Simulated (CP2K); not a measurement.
# Distances in amorphous Al₂O₃

Amorphous Al₂O₃ at 3.19 g/cm³. The cell comes from a melt at 4000 K, run with the pair potential of Pedone and co-workers (2006) and cooled to 300 K at 60 K/ps. After that cell and atoms were relaxed with PBE in CP2K. g(r) compares the number of pairs at each distance with that of a uniform spread of atoms, here smoothed by 0.05 Å.

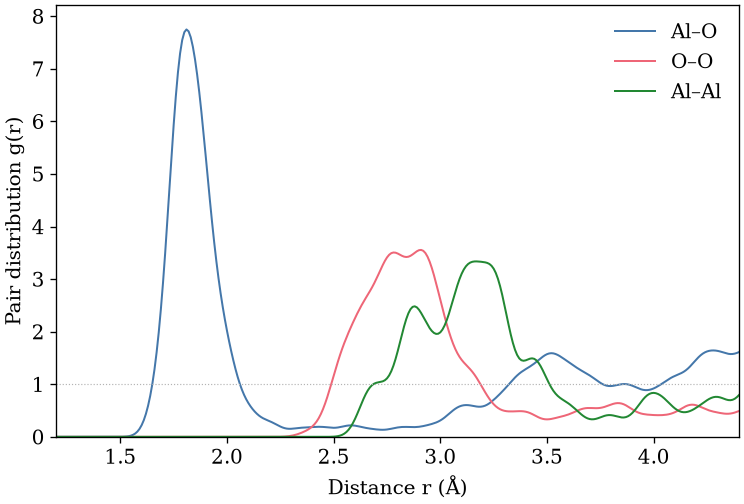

g(r) of Al–O peaks at 1.8 Å. Counted to 2.4 Å, an Al atom has 4.7 O neighbours on average, and 0.1 Å more makes that 4.8. The curves end at 4.4 Å, half the width of the periodic box.

Values given without a source come from calculations.

Run time: 6.2 min on 4 MPI ranks of Arm Neoverse V1, shared host (CP2K, relaxation, PBE, Al2O3, 75 atoms, k-mesh 1×1×1, basis TZVP-UZH).
